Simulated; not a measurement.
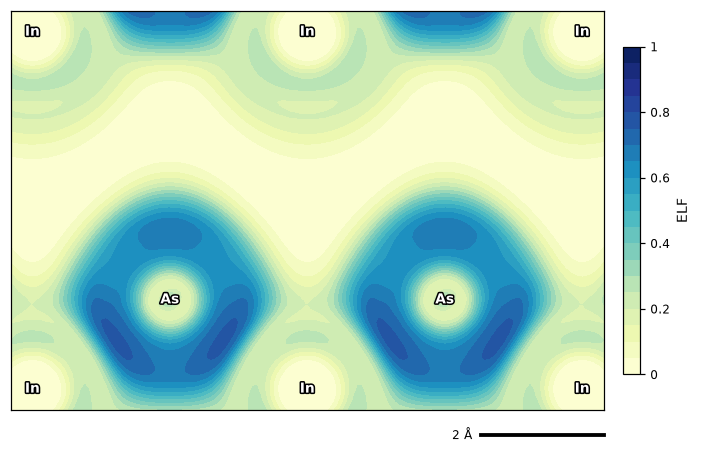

The picture shows: InAs. ELF on the (100) plane of the conventional cell.

Space group I-4m2; started from the zincblende prototype, which need not be the ambient phase; changed on purpose from its base cell (epitaxial xy strain +4.0%).

Computed with an electronic-structure code, DFT, r2SCAN with spin-orbit coupling, plane waves, PAW.

In a PAW calculation such maps are meaningful between the atoms, not at the nuclei.

```cif
data_structure
_symmetry_space_group_name_H-M 'P 1'
_symmetry_Int_Tables_number 1
_cell_length_a 4.4926
_cell_length_b 4.4926
_cell_length_c 5.8335
_cell_angle_alpha 90.000
_cell_angle_beta 90.000
_cell_angle_gamma 90.000
_cell_volume 117.74
loop_
_atom_site_label
_atom_site_type_symbol
_atom_site_fract_x
_atom_site_fract_y
_atom_site_fract_z
_atom_site_occupancy
In1 In 0.00000 0.00000 0.00000 1
In2 In 0.50000 0.50000 0.50000 1
As1 As 0.00000 0.50000 0.25000 1
As2 As 0.50000 0.00000 0.75000 1
```

> What do the fields say about this system?

Atoms in the plane: In and As. In–As (2.68 Å): the ELF peaks at about 0.75 between the atoms; a covalent bond.

The run behind this (2 atoms in its input) took 11 s on one NVIDIA H100 GPU, with 2 threads of AMD EPYC 7R13 (Zen 3). The host was shared, so the time is rough. The program was a development build.
